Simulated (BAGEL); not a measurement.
# B2H4F2 (SMILES [BH2-]1[F+][BH2-][F+]1): a chain of runs

We compute the energy (HF/6-31G*), then a single-point energy (NEVPT2(2,2)/6-31G*), then the energy (CASPT2(2,2)/6-31G*) of B2H4F2. 

Program for the calculation: BAGEL 1.2.2.

1 further run of the same task is left out (set aside as unsound or not needed).

## 1. Starting point

The species is B2H4F2 (8 atoms), meant as a singlet with charge 0. As SMILES, `[BH2-]1[F+][BH2-][F+]1`. One bond was lengthened or shortened from a relaxed shape.

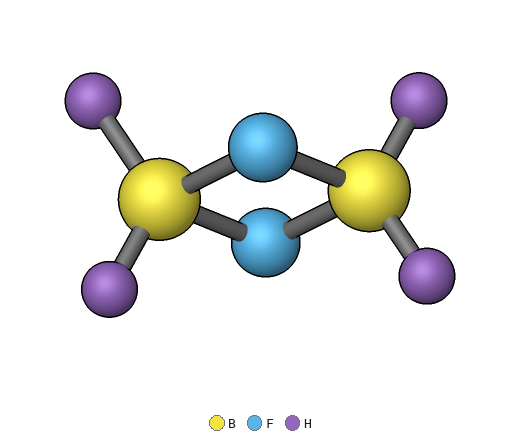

Viewed from a chosen angle; boron yellow, fluorine blue, hydrogen purple.

## 2. A single-point energy at HF/6-31G(d) (density fitting with svp-jkfit, spherical functions) (run 1)

The input, calc.json:

```json
{ "bagel" : [

{
  "title" : "molecule",
  "basis" : "6-31gs.json",
  "df_basis" : "svp-jkfit",
  "geometry" : [
    { "atom" : "B", "xyz" : [ -0.65226354,  1.68777487, -0.72976499 ] },
    { "atom" : "F", "xyz" : [  1.47424527,  0.91053052,  1.09268689 ] },
    { "atom" : "B", "xyz" : [  1.19210916, -1.89231127,  0.38082706 ] },
    { "atom" : "F", "xyz" : [ -0.93345479, -1.11506691, -1.44275865 ] },
    { "atom" : "H", "xyz" : [  0.20189267,  2.84050781, -2.46169898 ] },
    { "atom" : "H", "xyz" : [ -2.72158356,  2.47251766,  0.60849181 ] },
    { "atom" : "H", "xyz" : [  2.99150638, -2.57620315, -0.78229937 ] },
    { "atom" : "H", "xyz" : [  0.33681912, -3.04428832,  2.11257208 ] }
  ]
},
{
  "title" : "hf"
},
{
  "title" : "print",
  "file" : "orbitals.molden",
  "orbitals" : "true"
}

]}
```

The basis set 6-31G* is read from a file made from the Basis Set Exchange's data (not shown).

Launch:

```console
$ BAGEL_NUM_THREADS=1 BAGEL calc.json > calc.out
```

The log of the run:

```text
* using 1 threads per process

  ===============================================================
  ===============================================================

  *** Geometry ***

  { "atom" : "B", "xyz" : [     -0.652264,      1.687775,     -0.729765 ] },
  { "atom" : "F", "xyz" : [      1.474245,      0.910531,      1.092687 ] },
  { "atom" : "B", "xyz" : [      1.192109,     -1.892311,      0.380827 ] },
[... 4 lines of this table left out ...]
  { "atom" : "H", "xyz" : [      0.336819,     -3.044288,      2.112572 ] },

  Number of auxiliary basis functions:      376

  Since a DF basis is specified, we compute 2- and 3-index integrals:
    o Being stored without compression. Storage requirement is 0.012 GB

  Number of basis functions:       64
  Number of electrons      :       32

    * METHOD: MOLECULE                             0.13

  *** RHF ***

  === Nuclear Repulsion ===
   117.8960555869

      * DIIS with orbital gradients will be used.

  === RHF iteration (6-31gs.json) ===
      0       -250.47562798          0.02122669           0.03
      1       -250.57640800          0.01247010           0.03
      2       -250.61290095          0.00176048           0.03
[... 7 lines of this table left out ...]
     10       -250.61429528          0.00000001           0.03
    * SCF iteration converged.

    * Permanent dipole moment:
           (   -0.096677,     0.047924,     0.053094) a.u.

    * METHOD: HF                                   0.38

    * METHOD: PRINT                                0.01

  ===============================================================
```

Wall time 0.65 s (1 thread of Arm Neoverse V1, shared host); peak memory 0.14 GiB.

## 3. A single-point energy at NEVPT2(2,2)/6-31G(d) (density fitting with svp-jkfit, spherical functions) (run 2)

The input, nevpt2.json:

```json
{ "bagel" : [

{
  "title" : "molecule",
  "basis" : "6-31gs.json",
  "df_basis" : "svp-jkfit",
  "geometry" : [
    { "atom" : "B", "xyz" : [ -0.65226354,  1.68777487, -0.72976499 ] },
    { "atom" : "F", "xyz" : [  1.47424527,  0.91053052,  1.09268689 ] },
    { "atom" : "B", "xyz" : [  1.19210916, -1.89231127,  0.38082706 ] },
    { "atom" : "F", "xyz" : [ -0.93345479, -1.11506691, -1.44275865 ] },
    { "atom" : "H", "xyz" : [  0.20189267,  2.84050781, -2.46169898 ] },
    { "atom" : "H", "xyz" : [ -2.72158356,  2.47251766,  0.60849181 ] },
    { "atom" : "H", "xyz" : [  2.99150638, -2.57620315, -0.78229937 ] },
    { "atom" : "H", "xyz" : [  0.33681912, -3.04428832,  2.11257208 ] }
  ]
},
{
  "title" : "hf"
},
{
  "title" : "nevpt2",
  "nstate" : 1,
  "nact" : 2,
  "nclosed" : 15,
  "active" : [16, 20],
  "maxiter" : 200,
  "natocc" : true,
  "ncore" : 4
},
{
  "title" : "print",
  "file" : "orbitals.molden",
  "orbitals" : true
}

]}
```

The basis set 6-31G* is read from a file made from the Basis Set Exchange's data (not shown).

Launch:

```console
$ BAGEL_NUM_THREADS=1 BAGEL nevpt2.json > nevpt2.out
```

The log of the run:

```text
* using 1 threads per process

  ===============================================================
  ===============================================================

  *** Geometry ***

  { "atom" : "B", "xyz" : [     -0.652264,      1.687775,     -0.729765 ] },
  { "atom" : "F", "xyz" : [      1.474245,      0.910531,      1.092687 ] },
  { "atom" : "B", "xyz" : [      1.192109,     -1.892311,      0.380827 ] },
[... 4 lines of this table left out ...]
  { "atom" : "H", "xyz" : [      0.336819,     -3.044288,      2.112572 ] },

[... 23 lines left out ...]
    * SCF iteration converged.
[... 1 line left out ...]
    * Permanent dipole moment:
[... 28 lines left out ...]
    * Second-order optimization converged. *
[... 9 lines left out ...]
     * ci vector, state   0, <S^2> = 0.0000
       2.     0.9931826727
       .2    -0.1165683432

  === DF-NEVPT2 calculation ===

    * 3-index integral transformation done
    * assembly done

      NEVPT2 correlation energy:   -0.4918572793      0.10

          (+0)     -0.4642472534
          (+0)'    -0.0052589594
          (+1)     -0.0055536611
          (+1)'    -0.0000000000
          (+2)     -0.0000750571
          (-1)     -0.0116115668
          (-1)'     0.0000000000
          (-2)     -0.0051107815

      NEVPT2 total energy:       -251.1242907352

    * METHOD: NEVPT2                               1.64

    * METHOD: PRINT                                0.01

  ===============================================================
```

Wall time 2.3 s (1 thread of Arm Neoverse V1, shared host); peak memory 0.14 GiB.

## 4. The energy at CASPT2(2,2)/6-31G(d) (density fitting with svp-jkfit, spherical functions) (run 3)

The input, calc.json:

```json
{ "bagel": [

{
  "title": "molecule",
  "basis": "6-31gs.json",
  "df_basis": "svp-jkfit",
  "geometry": [
    { "atom": "B", "xyz": [    -0.65226354,     1.68777487,    -0.72976499 ] },
    { "atom": "F", "xyz": [     1.47424527,     0.91053052,     1.09268689 ] },
    { "atom": "B", "xyz": [     1.19210916,    -1.89231127,     0.38082706 ] },
    { "atom": "F", "xyz": [    -0.93345479,    -1.11506691,    -1.44275865 ] },
    { "atom": "H", "xyz": [     0.20189267,     2.84050781,    -2.46169898 ] },
    { "atom": "H", "xyz": [    -2.72158356,     2.47251766,     0.60849181 ] },
    { "atom": "H", "xyz": [     2.99150638,    -2.57620315,    -0.78229937 ] },
    { "atom": "H", "xyz": [     0.33681912,    -3.04428832,     2.11257208 ] }
  ]
},

{ "title": "hf" },

{ "title": "casscf", "nstate": 1, "nact": 2, "nclosed": 15, "active": [16, 20], "maxiter": 200, "natocc": "true" },

{ "title": "print", "file": "orbitals.molden", "orbitals": "true" },

{ "title": "smith", "method": "caspt2", "ms": "true", "xms": "true", "sssr": "true", "shift": 0.2, "shift_imag": "true", "ncore": 4 }

]}
```

The basis set 6-31G* is read from a file made from the Basis Set Exchange's data (not shown).

Launch:

```console
$ BAGEL_NUM_THREADS=1 BAGEL calc.json > calc.out
```

The log of the run:

```text
* using 1 threads per process

  ===============================================================
  ===============================================================

  *** Geometry ***

  { "atom" : "B", "xyz" : [     -0.652264,      1.687775,     -0.729765 ] },
  { "atom" : "F", "xyz" : [      1.474245,      0.910531,      1.092687 ] },
  { "atom" : "B", "xyz" : [      1.192109,     -1.892311,      0.380827 ] },
[... 4 lines of this table left out ...]
  { "atom" : "H", "xyz" : [      0.336819,     -3.044288,      2.112572 ] },

[... 25 lines left out ...]
    * Permanent dipole moment:
[... 37 lines left out ...]
     * ci vector, state   0, <S^2> = 0.0000
[... 21 lines left out ...]
       #      aibj      arbs      arbi      airj      risj      airs      arst      rist         Etot      error   time
[... 9 lines left out ...]
      ------------------------------------------------------------------------------------------------------------------

    * CASPT2 energy : state  0     -251.1273335194
        w/o shift correction       -251.1257723685
        reference weight              0.8856375845

    * METHOD: SMITH                                0.44

  ===============================================================
```

It took 2.5 s on 1 thread of Arm Neoverse V1, shared host; peak memory 0.14 GiB.

## 5. Results

| quantity | value |
| --- | --- |
| run 1, HF/6-31G*: total energy | -250.61430 Eh |
| run 1, HF/6-31G*: dipole moment | 0.31 D |
| run 1, HF/6-31G*: HOMO energy | -12.69 eV |
| run 1, HF/6-31G*: LUMO energy | 4.77 eV |
| run 1, HF/6-31G*: HOMO–LUMO gap | 17.46 eV |
| run 2, NEVPT2(2,2)/6-31G*: total energy | -251.12429 Eh |
| run 3, CASPT2(2,2)/6-31G*: total energy | -251.12733 Eh |
